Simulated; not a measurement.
## Geometry relaxation, with input and output: GeH3OF3

GeH3OF3, computed with RKS r2SCAN-D4/def2-SVP.

The input holds or restrains some coordinates. It belongs to a series of runs on one base structure; here: pulled along the bonds that form and break, towards end A. Figures and captions count atoms from 1; the log counts them from 0 in places.

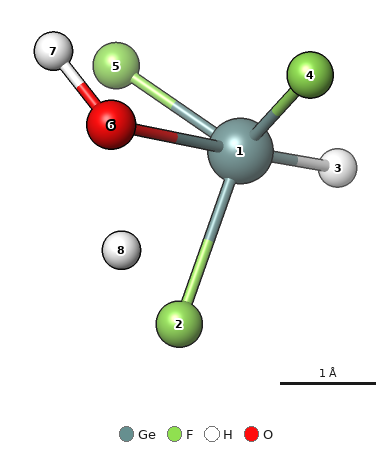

The input geometry (ball-and-stick view, seen at a tilt; atoms are numbered from 1 in the order of the input). Sticks mark near contacts.

**The input**
```yaml
crystal:
  periodic: [false, false, false]
  atoms:
    - { symbol: Ge, position_ang: [0.0, 0.0, 0.0] }
    - { symbol: F, position_ang: [0.0, 0.0, 2.03] }
    - { symbol: H, position_ang: [1.4616, 0.0, -0.5162] }
    - { symbol: F, position_ang: [-0.7913, 1.3709, -0.5594] }
    - { symbol: F, position_ang: [-0.7913, -1.3709, -0.5594] }
    - { symbol: O, position_ang: [-1.9644, 0.0, 0.6527] }
    - { symbol: H, position_ang: [-2.5095, -0.6297, 0.0813] }
    - { symbol: H, position_ang: [-1.1899, 0.0, 1.7453] }
basis:
  gaussian: { orbitals: def2-SVP }
hamiltonian:
  xc: r2scan
  dispersion: d4
relax:
  f_tol: 0.15
  max_steps: 25
  restrain:
    - { distance: [0, 5], at: 2.97, k: 30.0 }
    - { distance: [7, 1], at: 2.12, k: 30.0 }
    - { distance: [0, 1], at: 1.68, k: 30.0 }
    - { distance: [7, 5], at: 1.01, k: 30.0 }
output:
  orbitals: {}
```

Run on 4 threads of Arm Neoverse V1, 24 GiB of memory available, shared host.

Launch command:
```bash
dft run input.yaml --threads 4 --pin off --max-ram 5120MiB --backend cpu --events-out ev --progress --plain --runs-dir out
```

**The program's output**
```
The last accepted step is kept in [file] (removed where the run ends without a failure and the disk answers)
Engine: dft, aarch64-unknown-linux-gnu
Functional definition: r2SCAN
  parameter k0 = 0.174
  parameter k1 = 0.065
  parameter a1 = 4.9479
  exchange = r2scan_x(k0 = k0, k1 = k1, a1 = a1)
  correlation = r2scan_c
1112 factors; their error is unknown
mean field evaluation 1: about -66736.7351 eV, gradient 7.1e1 eV
mean field evaluation 2: about -66655.7729 eV, gradient 1.8e2 eV
mean field evaluation 4: about -66744.6496 eV, gradient 1.3e1 eV
mean field evaluation 8: about -66745.0070 eV, gradient 8.8e-2 eV
mean field evaluation 16: about -66744.9495 eV, gradient 8.8e-5 eV
mean field -66744.94949721 eV, -2452.8316526708 hartree, gradient 1.9e-5 eV, S^2 0.000000; 0 other end points of the search recorded, 0 dependent functions left out
the calculation of the forces begins
reference -66744.94950591 eV, -2452.8316529905 hartree; 35, 35 occupied and 68, 68 virtual orbitals, 1112 factors
relax step   1: F+E_penalty+E_count = -66744.98033288 eV  Δ(F+E_penalty+E_count) = +0.000e0 eV  max|allowed force component| = 3.427e0 eV/Å  E_restraint = 27.66989166 eV  max|allowed force component, restraints' pulls added| = 3.329e1 eV/Å  Δτ_max = 0.0000 Å  (29 SCF iters, accepted)
  distance Ge 0 - O 5 = 2.0700 Å
  distance H 7 - F 1 = 1.2235 Å
  distance Ge 0 - F 1 = 2.0300 Å
  distance H 7 - O 5 = 1.3393 Å
these checks for a lower state are left out or cut short: starts, cluster_reference, orbital_swaps, neighbouring_geometries, increment
1112 factors; their error is unknown
mean field -66745.87448113 eV, -2452.8656452030 hartree, gradient 1.0e-5 eV, S^2 0.000000; 0 other end points of the search recorded, 0 dependent functions left out
the calculation of the forces begins
reference -66745.87448978 eV, -2452.8656455209 hartree; 35, 35 occupied and 68, 68 virtual orbitals, 1112 factors
relax step   2: F+E_penalty+E_count = -66745.90547205 eV  Δ(F+E_penalty+E_count) = -9.251e-1 eV  max|allowed force component| = 3.038e0 eV/Å  E_restraint = 12.68392138 eV  max|allowed force component, restraints' pulls added| = 2.409e1 eV/Å  Δτ_max = 0.1983 Å  (35 SCF iters, accepted)
  distance Ge 0 - O 5 = 2.3507 Å
  distance H 7 - F 1 = 1.5129 Å
  distance Ge 0 - F 1 = 1.9357 Å
  distance H 7 - O 5 = 1.1774 Å
these checks for a lower state are left out or cut short: starts, cluster_reference, orbital_swaps, neighbouring_geometries, increment
1112 factors; their error is unknown
mean field evaluation 32: about -66746.6798 eV, gradient 1.2e-4 eV
mean field -66746.67981763 eV, -2452.8952407735 hartree, gradient 6.1e-6 eV, S^2 0.000000; 0 other end points of the search recorded, 0 dependent functions left out
the calculation of the forces begins
reference -66746.67982622 eV, -2452.8952410892 hartree; 35, 35 occupied and 68, 68 virtual orbitals, 1112 factors
relax step   3: F+E_penalty+E_count = -66746.71139937 eV  Δ(F+E_penalty+E_count) = -8.059e-1 eV  max|allowed force component| = 4.649e0 eV/Å  E_restraint = 3.99975563 eV  max|allowed force component, restraints' pulls added| = 1.139e1 eV/Å  Δτ_max = 0.1948 Å  (34 SCF iters, accepted)
  distance Ge 0 - O 5 = 2.5797 Å
  distance H 7 - F 1 = 1.8188 Å
  distance Ge 0 - F 1 = 1.8320 Å
  distance H 7 - O 5 = 1.0311 Å
these checks for a lower state are left out or cut short: starts, cluster_reference, orbital_swaps, neighbouring_geometries, increment
1112 factors; their error is unknown
mean field -66747.35831075 eV, -2452.9201749355 hartree, gradient 6.7e-6 eV, S^2 0.000000; 0 other end points of the search recorded, 0 dependent functions left out
the calculation of the forces begins
reference -66747.35831931 eV, -2452.9201752504 hartree; 35, 35 occupied and 68, 68 virtual orbitals, 1112 factors
relax step   4: F+E_penalty+E_count = -66747.38983208 eV  Δ(F+E_penalty+E_count) = -6.784e-1 eV  max|allowed force component| = 3.417e0 eV/Å  E_restraint = 0.37360666 eV  max|allowed force component, restraints' pulls added| = 5.632e0 eV/Å  Δτ_max = 0.1937 Å  (34 SCF iters, accepted)
  distance Ge 0 - O 5 = 2.8316 Å
  distance H 7 - F 1 = 2.0678 Å
  distance Ge 0 - F 1 = 1.7199 Å
  distance H 7 - O 5 = 0.9720 Å
these checks for a lower state are left out or cut short: starts, cluster_reference, orbital_swaps, neighbouring_geometries, increment
1112 factors; their error is unknown
mean field -66747.79521737 eV, -2452.9362309578 hartree, gradient 5.1e-6 eV, S^2 0.000000; 0 other end points of the search recorded, 0 dependent functions left out
the calculation of the forces begins
reference -66747.79522604 eV, -2452.9362312765 hartree; 35, 35 occupied and 68, 68 virtual orbitals, 1112 factors
relax step   5: F+E_penalty+E_count = -66747.82654431 eV  Δ(F+E_penalty+E_count) = -4.367e-1 eV  max|allowed force component| = 1.193e0 eV/Å  E_restraint = 0.02041035 eV  max|allowed force component, restraints' pulls added| = 8.486e-1 eV/Å  Δτ_max = 0.1946 Å  (30 SCF iters, accepted)
  distance Ge 0 - O 5 = 2.9694 Å
  distance H 7 - F 1 = 2.1365 Å
  distance Ge 0 - F 1 = 1.7003 Å
  distance H 7 - O 5 = 0.9840 Å
these checks for a lower state are left out or cut short: starts, cluster_reference, orbital_swaps, neighbouring_geometries, increment
1112 factors; their error is unknown
mean field -66747.90370120 eV, -2452.9402176650 hartree, gradient 6.2e-6 eV, S^2 0.000000; 0 other end points of the search recorded, 0 dependent functions left out
the calculation of the forces begins
reference -66747.90371003 eV, -2452.9402179894 hartree; 35, 35 occupied and 68, 68 virtual orbitals, 1112 factors
relax step   6: F+E_penalty+E_count = -66747.93496374 eV  Δ(F+E_penalty+E_count) = -1.084e-1 eV  max|allowed force component| = 7.470e-1 eV/Å  E_restraint = 0.01841582 eV  max|allowed force component, restraints' pulls added| = 3.039e-1 eV/Å  Δτ_max = 0.2000 Å  (34 SCF iters, accepted)
  distance Ge 0 - O 5 = 2.9592 Å
  distance H 7 - F 1 = 2.1264 Å
  distance Ge 0 - F 1 = 1.7037 Å
  distance H 7 - O 5 = 0.9874 Å
these checks for a lower state are left out or cut short: starts, cluster_reference, orbital_swaps, neighbouring_geometries, increment
1112 factors; their error is unknown
mean field evaluation 64: about -66747.9187 eV, gradient 1.1e-5 eV
mean field -66747.91868478 eV, -2452.9407683013 hartree, gradient 1.1e-5 eV, S^2 0.000000; 0 other end points of the search recorded, 0 dependent functions left out
the calculation of the forces begins
reference -66747.91869371 eV, -2452.9407686296 hartree; 35, 35 occupied and 68, 68 virtual orbitals, 1112 factors
relax step   7: F+E_penalty+E_count = -66747.94986571 eV  Δ(F+E_penalty+E_count) = -1.490e-2 eV  max|allowed force component| = 7.298e-1 eV/Å  E_restraint = 0.01881015 eV  max|allowed force component, restraints' pulls added| = 1.108e-1 eV/Å  Δτ_max = 0.2000 Å  (27 SCF iters, accepted)
```

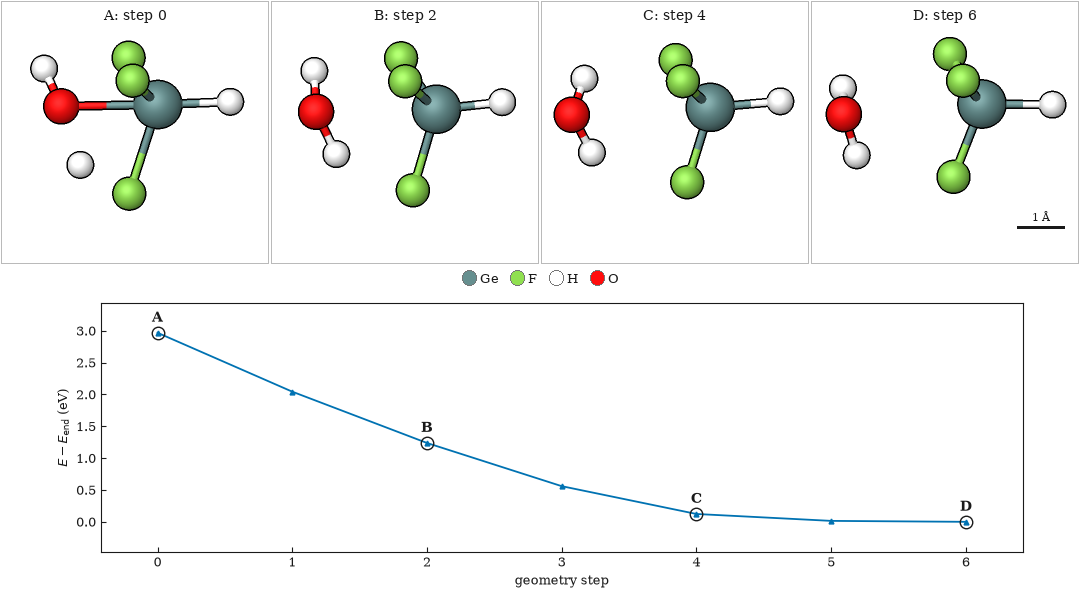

Frames of the restrained relaxation (ball-and-stick view, seen on its broad side) above the curves, on which the letters mark them (the first geometry is step 0 here and step 1 in the log).

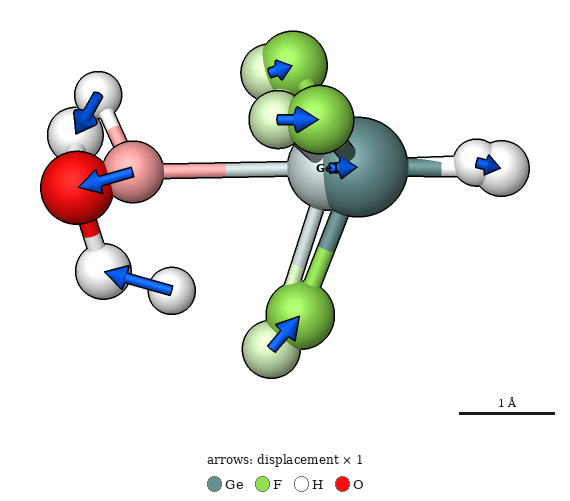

Start (faint) and end (solid) with the displacements as blue arrows, at true length (ball-and-stick view, seen on its broad side). The two geometries are laid on each other by the best rigid fit. The energy falls by 2.970 eV in 6 geometry steps. Largest force component: 3.4 eV/Å at the start, 0.73 eV/Å at the end. H8 moves most after the best rigid fit: 0.75 Å. By element the largest moves are H 0.75 Å, O 0.61 Å, F 0.47 Å, Ge 0.31 Å. Distances before and after: Ge1–O6 2.070 → 2.965 Å, O6–H8 1.339 → 0.986 Å, Ge1–F2 2.030 → 1.705 Å, Ge1–F5 1.679 → 1.723 Å. New bonds form: O6–H8 (1.34 → 0.99 Å). Bonds break: Ge1–O6 (2.07 → 2.97 Å). Among the angles that change: F2–Ge1–F5 109.5° → 107.2°. (Atoms are counted from 1 in the order of the input.)

```
  distance Ge 0 - O 5 = 2.9650 Å
  distance H 7 - F 1 = 2.1226 Å
  distance Ge 0 - F 1 = 1.7053 Å
  distance H 7 - O 5 = 0.9858 Å
1112 factors; their error is unknown
mean field -66747.91868478 eV, -2452.9407683013 hartree, gradient 1.1e-5 eV, S^2 0.000000; 1 other end points of the search recorded, 0 dependent functions left out
the calculation of the forces begins
reference -66747.91869371 eV, -2452.9407686296 hartree; 35, 35 occupied and 68, 68 virtual orbitals, 1112 factors
Total energy: -66747.94987464 eV, -2452.9419145078 hartree
Atom 0 at     0.284115     0.066706    -0.098602 Å, force    -0.091360     0.093656    -0.698503 eV/Å
Atom 1 at     0.165700     0.004727     1.601411 Å, force     0.026052    -0.010061     0.729817 eV/Å
Atom 2 at     1.743016    -0.034414    -0.498958 Å, force     0.036320    -0.023819    -0.002492 eV/Å
Atom 3 at    -0.370247     1.527538    -0.709658 Å, force    -0.016449    -0.046411     0.045527 eV/Å
Atom 4 at    -0.579503    -1.288709    -0.719781 Å, force    -0.053969     0.005123     0.016252 eV/Å
Atom 5 at    -2.485179     0.051111     0.960764 Å, force     0.605062    -0.188362     0.570764 eV/Å
Atom 6 at    -2.596353    -0.829276     0.572353 Å, force     0.028470     0.034709     0.036291 eV/Å
Atom 7 at    -1.946349    -0.127383     1.766772 Å, force    -0.534126     0.135166    -0.697655 eV/Å
Dipole moment:     0.431230    -0.337820     0.057417 e Å
```

**Trajectory as extended XYZ (Å, eV, eV/Å), 7 frames, from step=1 to step=7**
```
8
Properties=species:S:1:pos:R:3:forces:R:3 step=1 energy=-66744.98033
Ge    0.0000    0.0000    0.0000   -1.4485   0.3959   1.4810
F     0.0000    0.0000    2.0300   -0.4762   0.1809  -1.5815
H     1.4616    0.0000   -0.5162   -0.3419  -0.0409   0.6741
F    -0.7913    1.3709   -0.5594    1.4573   2.9261  -1.8948
F    -0.7913   -1.3709   -0.5594    1.3293  -3.4267  -2.2903
O    -1.9644    0.0000    0.6527   -0.4086   0.0883   3.0824
H    -2.5095   -0.6297    0.0813    1.3123   0.7282   1.9748
H    -1.1899    0.0000    1.7453   -1.4237  -0.8518  -1.4458
8
Properties=species:S:1:pos:R:3:forces:R:3 step=2 energy=-66745.90547
Ge    0.1048    0.0026    0.0177   -3.0376   0.4799   1.8992
F     0.1263    0.0028    1.9533   -0.0314   0.0386  -2.3624
H     1.4769   -0.0004   -0.5132    1.0089  -0.0592   0.0089
F    -0.7524    1.3780   -0.5652    1.3816   0.7421  -0.6433
F    -0.7525   -1.3790   -0.5685    1.1473  -0.9735  -0.6902
O    -2.1208    0.0095    0.7742    1.2037   0.7668   2.5301
H    -2.5069   -0.6306    0.1034    1.2801   0.2737   2.1818
H    -1.3602   -0.0126    1.6727   -2.9528  -1.2684  -2.9241
8
Properties=species:S:1:pos:R:3:forces:R:3 step=3 energy=-66746.71140
Ge    0.2056    0.0070    0.0429   -4.6493   0.4477   1.3499
F     0.2546    0.0056    1.8743    0.0680  -0.0460  -2.0693
H     1.5037   -0.0014   -0.5195    2.2694  -0.0740  -0.6990
F    -0.7334    1.3688   -0.5623    1.6310  -0.4130   0.0915
F    -0.7371   -1.3694   -0.5627    1.3743   0.2798   0.1611
O    -2.2421    0.0230    0.8572   -0.1104   0.5047   0.8437
H    -2.4909   -0.6306    0.1292    1.4375   0.5738   2.3671
H    -1.5452   -0.0326    1.6152   -2.0204  -1.2730  -2.0452
8
Properties=species:S:1:pos:R:3:forces:R:3 step=4 energy=-66747.38983
Ge    0.2706    0.0146    0.0518   -3.4172   0.2413  -1.0173
F     0.3486    0.0095    1.7699   -0.0960  -0.0652   0.0903
H     1.5783   -0.0045   -0.5456    1.6313  -0.0676  -0.5762
F    -0.6892    1.3520   -0.5533    1.2219  -0.5062   0.3540
F    -0.7009   -1.3491   -0.5457    1.0853   0.5563   0.5039
O    -2.4208    0.0300    0.9318   -0.8526   0.1673  -0.5060
H    -2.4616   -0.6178    0.1776    0.8248   0.5676   1.7163
H    -1.7098   -0.0644    1.5879   -0.3975  -0.8935  -0.5649
8
Properties=species:S:1:pos:R:3:forces:R:3 step=5 energy=-66747.82654
Ge    0.2718    0.0354   -0.0178   -0.5885   0.1012  -1.1930
F     0.2797    0.0240    1.6824   -0.0460  -0.0392   0.7513
H     1.6723   -0.0209   -0.5698    0.1972  -0.0266   0.0001
F    -0.5672    1.4100   -0.6169    0.2951  -0.0782   0.0811
F    -0.6317   -1.3486   -0.5602    0.2214   0.1912   0.1907
O    -2.5194    0.0416    0.9952    0.3982  -0.0148   0.1135
H    -2.4412   -0.6148    0.2735    0.1963   0.1475   0.8486
H    -1.8492   -0.1563    1.6880   -0.6738  -0.2811  -0.7923
8
Properties=species:S:1:pos:R:3:forces:R:3 step=6 energy=-66747.93496
Ge    0.2685    0.0646   -0.0739   -0.2438   0.0979  -0.6899
F     0.2113    0.0395    1.6286   -0.0060   0.0050   0.7470
H     1.7077   -0.0367   -0.5151    0.1468  -0.0503  -0.0767
F    -0.4302    1.4968   -0.7039    0.0298  -0.0633   0.0341
F    -0.6254   -1.3134   -0.6125    0.0233   0.0673  -0.0020
O    -2.4902    0.0580    0.9969    0.6717  -0.2968   0.4117
H    -2.5296   -0.7221    0.4173    0.0542   0.1123   0.3039
H    -1.8968   -0.2164    1.7369   -0.6760   0.1280  -0.7280
8
Properties=species:S:1:pos:R:3:forces:R:3 step=7 energy=-66747.94987
Ge    0.2841    0.0667   -0.0986   -0.0914   0.0937  -0.6985
F     0.1657    0.0047    1.6014    0.0261  -0.0101   0.7298
H     1.7430   -0.0344   -0.4990    0.0363  -0.0238  -0.0025
F    -0.3702    1.5275   -0.7097   -0.0164  -0.0464   0.0455
F    -0.5795   -1.2887   -0.7198   -0.0540   0.0051   0.0163
O    -2.4852    0.0511    0.9608    0.6051  -0.1884   0.5708
H    -2.5964   -0.8293    0.5724    0.0285   0.0347   0.0363
H    -1.9463   -0.1274    1.7668   -0.5341   0.1352  -0.6977
```

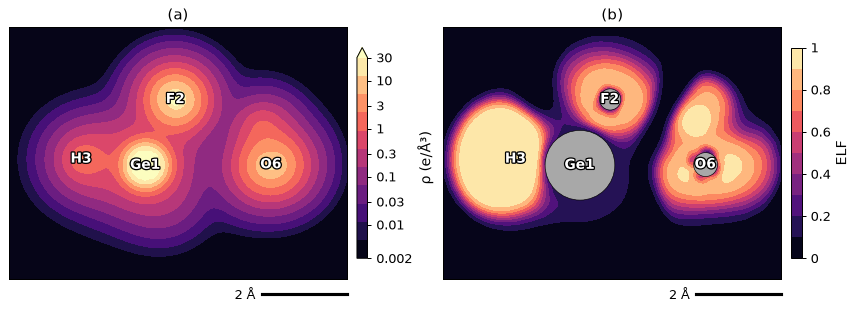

(a) total electron density; (b) ELF on the plane of atoms F2, Ge1 and H3. Grey discs, where drawn, cover atomic cores. Ge1···O6 (2.97 Å): ρ is about 0.09 e/Å³ halfway; the ELF is only about 0.05 between them. Ge–F (1.71 Å): ρ at the midpoint is about 0.97 e/Å³; the ELF peaks at about 0.85 in the valence shell of F, 0.5 Å from its nucleus, and is about 0.20 at the midpoint.

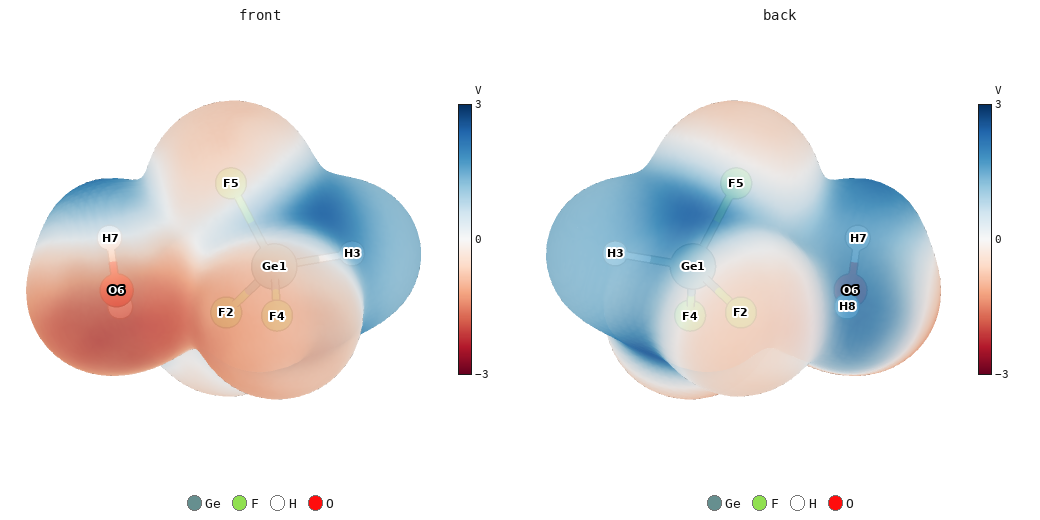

The electrostatic potential painted on the density surface at 0.002 e/bohr³, seen at a tilt and from behind; the colour scale runs from red (negative) to blue (positive).

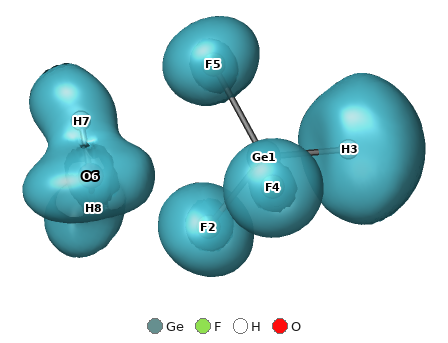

Isosurface of the electron localisation function at 0.75 (cyan), seen at an oblique angle. Core shells and regions of very low density are left out. Values along the shortest contacts: Ge1···O6 (2.97 Å): the ELF is only about 0.05 between them. Ge–F (1.71 Å): the ELF peaks at about 0.85 in the valence shell of F, 0.5 Å from its nucleus, and is about 0.20 at the midpoint.

**Results in brief**

| quantity | value |
| --- | --- |
| outcome | converged under the restraints of the input |
| total energy | −66747.9499 eV |
| mean-field energy | −66747.9187 eV |
| largest force (length of the vector) at the end, held atoms and coordinates included | 0.889 eV/Å |
| wall time | 16 s (CPU time 61 s) |
| peak memory | 0.18 GiB |
